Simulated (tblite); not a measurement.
**Geometry relaxation, with input and output: C7H17NSi (part 1 of 4)**

- system: C7H17NSi
- method: GFN2-xTB geometry optimisation, gas phase (tblite 0.8.0)

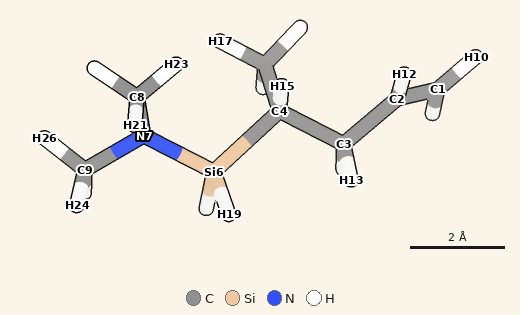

*The input geometry (stick view, seen at a tilt; atoms are numbered from 1 in the order of the input).*

**Summary**

```tsv
quantity	value
outcome	converged
total energy	−769.9172 eV
hardware	1 CPU thread, shared host
wall time	1 s
peak memory	0.18 GiB
```

**The input**
```
{"job": {"kind": "relax", "xc": "GFN2-xTB", "basis": "xTB"}, "charge": 0, "multiplicity": 1}
C      4.279400     0.551200    -0.248800
C      3.070400     1.090700     0.025300
C      1.973300     0.339800     0.729100
C      0.673200     0.261100    -0.133200
C      0.904800    -0.563600    -1.401100
Si    -0.796600    -0.417500     0.904400
N     -2.258000    -0.413600    -0.013500
C     -2.795300     0.839000    -0.552400
C     -3.378500    -1.270700     0.406000
H      5.032300     1.140700    -0.740500
H      4.510300    -0.475400     0.002500
H      2.878400     2.119500    -0.233300
H      1.752700     0.876400     1.674500
H      2.300100    -0.664900     1.008300
H      0.384900     1.279500    -0.421100
H      1.217000    -1.585900    -1.168000
H     -0.003700    -0.616400    -2.012300
H      1.677100    -0.110600    -2.035800
H     -1.017400     0.441500     2.101200
H     -0.513500    -1.808200     1.337400
H     -3.250800     1.463300     0.232400
H     -3.567200     0.639100    -1.315900
H     -2.018800     1.430800    -1.046600
H     -3.900300    -0.867200     1.285200
H     -3.046800    -2.279700     0.646700
H     -4.128100    -1.376300    -0.395900
```

The first line tells a small driver script what to run in tblite; the rest is the geometry in Å.

Run as:
```bash
OMP_NUM_THREADS=1 python <driver script> task.json out
```

**Log**
```
step      E/eV     max force
  0    -769.70576    1.921
  1    -769.75562    1.744
  2    -769.78913    0.366
  3    -769.80586    0.375
  4    -769.82481    0.350
  5    -769.83277    0.217
  6    -769.84307    0.216
  7    -769.84969    0.222
  8    -769.85504    0.147
  9    -769.85904    0.133
 10    -769.86355    0.169
 11    -769.86830    0.215
 12    -769.87289    0.170
 13    -769.87650    0.123
 14    -769.87911    0.109
 15    -769.88100    0.119
 16    -769.88248    0.077
 17    -769.88374    0.068
 18    -769.88494    0.072
 19    -769.88618    0.093
 20    -769.88754    0.084
 21    -769.88898    0.075
 22    -769.89026    0.071
 23    -769.89127    0.068
 24    -769.89214    0.057
 25    -769.89297    0.064
 26    -769.89374    0.059
 27    -769.89437    0.067
 28    -769.89495    0.064
 29    -769.89563    0.056
 30    -769.89653    0.063
 31    -769.89753    0.085
 32    -769.89839    0.083
 33    -769.89912    0.081
 34    -769.89989    0.069
 35    -769.90080    0.075
 36    -769.90177    0.062
 37    -769.90268    0.072
 38    -769.90357    0.074
 39    -769.90449    0.079
 40    -769.90539    0.067
 41    -769.90615    0.063
 42    -769.90678    0.066
 43    -769.90738    0.065
 44    -769.90791    0.053
 45    -769.90828    0.038
 46    -769.90849    0.030
 47    -769.90865    0.032
 48    -769.90880    0.029
 49    -769.90894    0.023
 50    -769.90906    0.026
 51    -769.90917    0.028
 52    -769.90932    0.034
 53    -769.90954    0.036
 54    -769.90980    0.029
 55    -769.91005    0.034
 56    -769.91035    0.038
 57    -769.91069    0.039
 58    -769.91100    0.033
 59    -769.91120    0.025
 60    -769.91131    0.021
 61    -769.91140    0.018
 62    -769.91151    0.023
 63    -769.91163    0.026
 64    -769.91173    0.018
 65    -769.91180    0.020
 66    -769.91186    0.017
 67    -769.91193    0.024
 68    -769.91201    0.026
 69    -769.91210    0.019
 70    -769.91218    0.021
 71    -769.91228    0.024
 72    -769.91243    0.030
 73    -769.91262    0.035
 74    -769.91279    0.027
 75    -769.91292    0.022
 76    -769.91304    0.023
 77    -769.91320    0.035
 78    -769.91340    0.039
 79    -769.91359    0.029
 80    -769.91374    0.026
 81    -769.91389    0.030
 82    -769.91408    0.032
 83    -769.91426    0.030
 84    -769.91441    0.024
 85    -769.91454    0.024
 86    -769.91467    0.033
 87    -769.91484    0.032
 88    -769.91499    0.025
 89    -769.91508    0.019
 90    -769.91513    0.016
 91    -769.91520    0.017
 92    -769.91527    0.018
 93    -769.91533    0.016
 94    -769.91538    0.019
 95    -769.91542    0.019
 96    -769.91547    0.016
 97    -769.91553    0.015
 98    -769.91559    0.015
 99    -769.91564    0.015
100    -769.91569    0.014
101    -769.91577    0.020
102    -769.91588    0.023
103    -769.91599    0.020
104    -769.91609    0.024
105    -769.91619    0.023
106    -769.91629    0.017
107    -769.91639    0.018
108    -769.91647    0.016
109    -769.91653    0.016
110    -769.91660    0.017
111    -769.91667    0.019
112    -769.91675    0.018
113    -769.91682    0.018
114    -769.91688    0.017
115    -769.91696    0.021
116    -769.91704    0.018
117    -769.91710    0.016
118    -769.91713    0.012
119    -769.91716    0.011
120    -769.91719    0.010
121    -769.91722    0.009
```

**Trajectory as extended XYZ (Å, eV, eV/Å), 32 of the 122 frames kept, from step=0 to step=121**
```
26
Properties=species:S:1:pos:R:3:forces:R:3 step=0 energy=-769.70576
C     4.2794    0.5512   -0.2488   -1.6620   0.6930   0.3090
C     3.0704    1.0907    0.0253    1.4640  -1.2440  -0.0340
C     1.9733    0.3398    0.7291   -0.4930   0.4730  -0.1410
C     0.6732    0.2611   -0.1332    0.0610  -0.1550   0.4520
C     0.9048   -0.5636   -1.4011    0.0310   0.0930  -0.2920
Si   -0.7966   -0.4175    0.9044    0.1460  -0.1000   0.2720
N    -2.2580   -0.4136   -0.0135   -1.2400  -0.0930  -0.3310
C    -2.7953    0.8390   -0.5524    0.1400  -0.0950  -0.1230
C    -3.3785   -1.2707    0.4060    0.1680   0.1060  -0.1680
H     5.0323    1.1407   -0.7405    0.1110  -0.1080  -0.0030
H     4.5103   -0.4754    0.0025   -0.0060   0.2270  -0.0620
H     2.8784    2.1195   -0.2333   -0.1280   0.0380  -0.0280
H     1.7527    0.8764    1.6745   -0.0450  -0.1870  -0.4080
H     2.3001   -0.6649    1.0083   -0.0180   0.0800  -0.1880
H     0.3849    1.2795   -0.4211    0.2940  -0.0100  -0.0810
H     1.2170   -1.5859   -1.1680   -0.0730   0.2360   0.0490
H    -0.0037   -0.6164   -2.0123    0.1090  -0.0080   0.2670
H     1.6771   -0.1106   -2.0358   -0.0420  -0.0750   0.2330
H    -1.0174    0.4415    2.1012    0.2640  -0.1130  -0.0480
H    -0.5135   -1.8082    1.3374   -0.1520   0.3020  -0.1540
H    -3.2508    1.4633    0.2324    0.0530  -0.1450  -0.1040
H    -3.5672    0.6391   -1.3159    0.2470  -0.1120   0.3140
H    -2.0188    1.4308   -1.0466    0.0310  -0.2230   0.2240
H    -3.9003   -0.8672    1.2852    0.1190   0.0240  -0.0860
H    -3.0468   -2.2797    0.6467    0.2620   0.1770   0.0420
H    -4.1281   -1.3763   -0.3959    0.3600   0.2200   0.0890
26
Properties=species:S:1:pos:R:3:forces:R:3 step=4 energy=-769.82481
C     4.2578    0.5581   -0.2499   -0.3250   0.1020   0.0810
C     3.0710    1.0723    0.0346    0.2160  -0.1820  -0.1440
C     1.9556    0.3457    0.7176   -0.0850  -0.0300   0.0320
C     0.6677    0.2562   -0.1216   -0.1050   0.0320  -0.0640
C     0.9049   -0.5550   -1.3985   -0.0270   0.0020   0.0170
Si   -0.8162   -0.4176    0.9008    0.1120   0.1120  -0.0480
N    -2.2862   -0.4192   -0.0232    0.0640   0.0110  -0.0080
C    -2.7926    0.8329   -0.5526    0.0540  -0.0480   0.0100
C    -3.3776   -1.2685    0.4046    0.0790   0.0250  -0.0010
H     5.0294    1.1278   -0.7346    0.0360   0.0690  -0.0320
H     4.5076   -0.4559   -0.0024    0.0170  -0.1660   0.0380
H     2.8720    2.0985   -0.2302   -0.1320   0.1480  -0.0370
H     1.7434    0.8722    1.6511   -0.1290   0.0560   0.0280
H     2.2919   -0.6525    0.9897   -0.0200  -0.1740  -0.0450
H     0.4113    1.2754   -0.4260    0.0680   0.0960  -0.0420
H     1.2127   -1.5701   -1.1627    0.0180  -0.0360   0.0870
H    -0.0036   -0.6155   -1.9938   -0.0500   0.0360   0.0440
H     1.6818   -0.1099   -2.0206    0.0230   0.0580   0.0910
H    -0.9919    0.4325    2.1001    0.1510  -0.0260   0.0330
H    -0.5281   -1.7900    1.3248   -0.1110  -0.0130  -0.0700
H    -3.2482    1.4544    0.2257   -0.0310   0.0190   0.0640
H    -3.5570    0.6287   -1.3019   -0.0510  -0.0570  -0.0870
H    -2.0055    1.4111   -1.0290    0.1350  -0.0920   0.0630
H    -3.8937   -0.8648    1.2815   -0.0310   0.0390   0.0620
H    -3.0192   -2.2633    0.6499    0.1460   0.0180   0.0300
H    -4.1083   -1.3607   -0.3988   -0.0230   0.0030  -0.0980
26
Properties=species:S:1:pos:R:3:forces:R:3 step=8 energy=-769.85504
C     4.2429    0.5545   -0.2492    0.0880  -0.0620  -0.0230
C     3.0562    1.0634    0.0242   -0.1030   0.0660   0.0480
C     1.9391    0.3373    0.7153    0.0560   0.0190  -0.0160
C     0.6564    0.2662   -0.1285    0.0840   0.0750  -0.0020
C     0.9003   -0.5525   -1.3921   -0.0100  -0.0010  -0.0030
Si   -0.8132   -0.4022    0.8924    0.0190  -0.0280   0.0570
N    -2.2819   -0.4192   -0.0250    0.0170   0.0490   0.0680
C    -2.7884    0.8268   -0.5528    0.0140   0.0310  -0.0170
C    -3.3693   -1.2657    0.4054    0.0340  -0.0070   0.0090
H     5.0219    1.1271   -0.7308   -0.0990  -0.0140   0.0280
H     4.5036   -0.4636   -0.0005   -0.0720   0.0430  -0.0010
H     2.8462    2.0973   -0.2331   -0.0390  -0.0840  -0.0200
H     1.7156    0.8765    1.6420    0.0120  -0.0880   0.0040
H     2.2764   -0.6700    0.9713   -0.1060   0.0290   0.0290
H     0.4363    1.2925   -0.4378   -0.0430   0.0620  -0.0350
H     1.2118   -1.5653   -1.1434   -0.0310   0.0150   0.0330
H    -0.0126   -0.6094   -1.9794    0.0220  -0.0170  -0.0710
H     1.6869   -0.0992   -1.9960   -0.0370  -0.0180  -0.0170
H    -0.9471    0.4245    2.1080    0.0820   0.0350   0.0660
H    -0.5580   -1.7831    1.3025   -0.0380  -0.0520  -0.0580
H    -3.2494    1.4488    0.2279    0.0210  -0.0260  -0.0570
H    -3.5531    0.6159   -1.3072    0.1020   0.0570  -0.0200
H    -1.9748    1.3841   -1.0085   -0.0270   0.0430  -0.0310
H    -3.8917   -0.8593    1.2836    0.0360  -0.0310  -0.0710
H    -2.9799   -2.2483    0.6564   -0.0510  -0.0090   0.0090
H    -4.0951   -1.3545   -0.4103    0.0710  -0.0890   0.0930
26
Properties=species:S:1:pos:R:3:forces:R:3 step=12 energy=-769.87289
C     4.2305    0.5483   -0.2485   -0.1290   0.0750   0.0270
C     3.0440    1.0607    0.0257    0.0700  -0.0700   0.0380
C     1.9336    0.3362    0.7131   -0.1400  -0.0080   0.0210
C     0.6568    0.2887   -0.1354   -0.1580  -0.0620   0.0030
C     0.8940   -0.5488   -1.3888   -0.0050   0.0550  -0.0060
Si   -0.7998   -0.3936    0.9009   -0.0310   0.0230   0.0140
N    -2.2700   -0.4075   -0.0097    0.0220  -0.0290  -0.0230
C    -2.7768    0.8290   -0.5560    0.0570   0.0020   0.0090
C    -3.3508   -1.2657    0.4091    0.0090  -0.0220   0.0270
H     4.9988    1.1283   -0.7273    0.0580   0.0030  -0.0610
H     4.4841   -0.4676    0.0032   -0.0070  -0.0190   0.0200
H     2.8181    2.0853   -0.2431    0.0170   0.0150  -0.0200
H     1.7020    0.8595    1.6439    0.0500   0.0190   0.0690
H     2.2417   -0.6794    0.9678    0.0040   0.0140  -0.0190
H     0.4402    1.3175   -0.4529   -0.0030  -0.0770   0.0320
H     1.2026   -1.5589   -1.1221   -0.0410   0.0550  -0.0080
H    -0.0118   -0.6099   -1.9886    0.0230  -0.0140   0.0020
H     1.6825   -0.0981   -1.9889    0.0340  -0.0490  -0.0810
H    -0.8960    0.4271    2.1302    0.0530  -0.0360   0.0020
H    -0.5857   -1.7944    1.2727    0.0350   0.0180  -0.0300
H    -3.2479    1.4451    0.2181   -0.0240   0.0810  -0.0180
H    -3.5272    0.6211   -1.3222    0.0370  -0.0250  -0.0380
H    -1.9599    1.3832   -1.0057    0.0200   0.0960  -0.0160
H    -3.8851   -0.8613    1.2746   -0.0240   0.0190   0.0810
H    -2.9659   -2.2464    0.6656    0.0530  -0.0440   0.0570
H    -4.0730   -1.3760   -0.4013    0.0200  -0.0180  -0.0830
26
Properties=species:S:1:pos:R:3:forces:R:3 step=16 energy=-769.88248
C     4.2177    0.5490   -0.2465    0.0270  -0.0320   0.0020
C     3.0321    1.0566    0.0322   -0.0520   0.0330  -0.0390
C     1.9142    0.3351    0.7161    0.0630   0.0090   0.0170
C     0.6410    0.2933   -0.1380    0.0710   0.0090   0.0080
C     0.8897   -0.5406   -1.3902   -0.0080  -0.0280  -0.0160
Si   -0.7996   -0.3888    0.9085   -0.0100  -0.0260  -0.0240
N    -2.2639   -0.4041   -0.0046   -0.0290   0.0310   0.0120
C    -2.7644    0.8330   -0.5583   -0.0220   0.0150  -0.0180
C    -3.3416   -1.2692    0.4150   -0.0060   0.0160  -0.0080
H     4.9894    1.1254   -0.7326   -0.0530  -0.0420   0.0070
H     4.4712   -0.4680    0.0079    0.0050   0.0210   0.0110
H     2.8058    2.0782   -0.2501    0.0010   0.0150   0.0210
H     1.7009    0.8528    1.6558   -0.0230   0.0070   0.0030
H     2.2214   -0.6825    0.9623    0.0000  -0.0110  -0.0060
H     0.4379    1.3213   -0.4557   -0.0720   0.0120   0.0260
H     1.1911   -1.5475   -1.1116    0.0030  -0.0330  -0.0120
H    -0.0099   -0.6118   -1.9953   -0.0340   0.0190  -0.0190
H     1.6844   -0.1054   -1.9963   -0.0090  -0.0030   0.0090
H    -0.8581    0.4219    2.1444    0.0040  -0.0350   0.0200
H    -0.5934   -1.7970    1.2514    0.0600   0.0000   0.0110
H    -3.2491    1.4546    0.2061    0.0030   0.0110  -0.0420
H    -3.5032    0.6196   -1.3351    0.0250  -0.0150  -0.0170
H    -1.9489    1.3972   -1.0040    0.0060  -0.0050   0.0430
H    -3.8832   -0.8618    1.2785    0.0030  -0.0260  -0.0290
H    -2.9494   -2.2480    0.6808    0.0210   0.0620   0.0270
H    -4.0531   -1.3907   -0.4061    0.0280  -0.0060   0.0130
26
Properties=species:S:1:pos:R:3:forces:R:3 step=20 energy=-769.88754
C     4.2076    0.5459   -0.2438   -0.0330   0.0120  -0.0150
C     3.0220    1.0579    0.0289    0.0640  -0.0110   0.0540
C     1.9116    0.3365    0.7205   -0.0520  -0.0010  -0.0470
C     0.6408    0.2953   -0.1381   -0.0630  -0.0170  -0.0060
C     0.8850   -0.5408   -1.3934   -0.0060   0.0150   0.0320
Si   -0.7980   -0.3909    0.9082    0.0470  -0.0040   0.0270
N    -2.2644   -0.3941    0.0019    0.0360   0.0190   0.0350
C    -2.7605    0.8388   -0.5636    0.0130  -0.0030   0.0050
C    -3.3361   -1.2666    0.4171    0.0220   0.0160   0.0080
H     4.9753    1.1155   -0.7379    0.0290   0.0230  -0.0340
H     4.4651   -0.4671    0.0158   -0.0200  -0.0290   0.0260
H     2.7990    2.0810   -0.2499   -0.0090  -0.0030  -0.0040
H     1.6961    0.8508    1.6634   -0.0030  -0.0190  -0.0550
H     2.2124   -0.6860    0.9583    0.0280   0.0430   0.0100
H     0.4190    1.3229   -0.4489    0.0250  -0.0230   0.0060
H     1.1835   -1.5486   -1.1108   -0.0240  -0.0020  -0.0340
H    -0.0154   -0.6074   -2.0018    0.0230   0.0180   0.0430
H     1.6831   -0.1116   -1.9998   -0.0190   0.0060   0.0190
H    -0.8363    0.4068    2.1560   -0.0220  -0.0460  -0.0120
H    -0.5797   -1.7990    1.2423    0.0340  -0.0150   0.0060
H    -3.2529    1.4659    0.1891   -0.0600   0.0010  -0.0060
H    -3.4842    0.6150   -1.3503    0.0000   0.0180  -0.0310
H    -1.9395    1.4060   -0.9934    0.0240  -0.0180  -0.0100
H    -3.8852   -0.8663    1.2766   -0.0510   0.0360  -0.0080
H    -2.9324   -2.2352    0.6975    0.0280   0.0010  -0.0060
H    -4.0368   -1.4019   -0.4092   -0.0140  -0.0160  -0.0010
26
Properties=species:S:1:pos:R:3:forces:R:3 step=23 energy=-769.89127
C     4.1993    0.5429   -0.2450    0.0670  -0.0080  -0.0080
C     3.0188    1.0601    0.0335   -0.0360   0.0130  -0.0210
C     1.9057    0.3379    0.7168    0.0010  -0.0090   0.0240
C     0.6353    0.2947   -0.1382    0.0060  -0.0060  -0.0040
C     0.8802   -0.5398   -1.3916   -0.0030  -0.0050  -0.0290
Si   -0.7922   -0.3952    0.9109   -0.0110  -0.0300   0.0450
N    -2.2618   -0.3823    0.0130   -0.0130  -0.0210   0.0010
C    -2.7565    0.8432   -0.5675    0.0100   0.0140   0.0030
C    -3.3293   -1.2615    0.4198   -0.0240  -0.0160   0.0230
H     4.9660    1.1085   -0.7461    0.0330   0.0130  -0.0120
H     4.4568   -0.4681    0.0257   -0.0270  -0.0100  -0.0070
H     2.7927    2.0812   -0.2491    0.0080   0.0100  -0.0120
H     1.6902    0.8466    1.6597   -0.0290   0.0380   0.0210
H     2.2097   -0.6816    0.9562    0.0310  -0.0250   0.0030
H     0.4065    1.3212   -0.4425    0.0400   0.0120  -0.0360
H     1.1738   -1.5510   -1.1161   -0.0230   0.0030  -0.0010
H    -0.0183   -0.6002   -2.0007   -0.0310   0.0080   0.0040
H     1.6790   -0.1148   -1.9985    0.0100   0.0330   0.0150
H    -0.8229    0.3865    2.1648   -0.0240  -0.0080   0.0380
H    -0.5613   -1.8030    1.2366    0.0090  -0.0290  -0.0050
H    -3.2650    1.4739    0.1725   -0.0420  -0.0180  -0.0110
H    -3.4673    0.6137   -1.3664    0.0390   0.0090   0.0050
H    -1.9284    1.4088   -0.9849    0.0100   0.0090  -0.0260
H    -3.8943   -0.8649    1.2713   -0.0280   0.0460  -0.0080
H    -2.9140   -2.2217    0.7104    0.0020  -0.0210   0.0000
H    -4.0238   -1.4126   -0.4104    0.0260   0.0000  -0.0010
```

Hardware: one thread of Arm Neoverse V2. The machine was shared with other jobs.
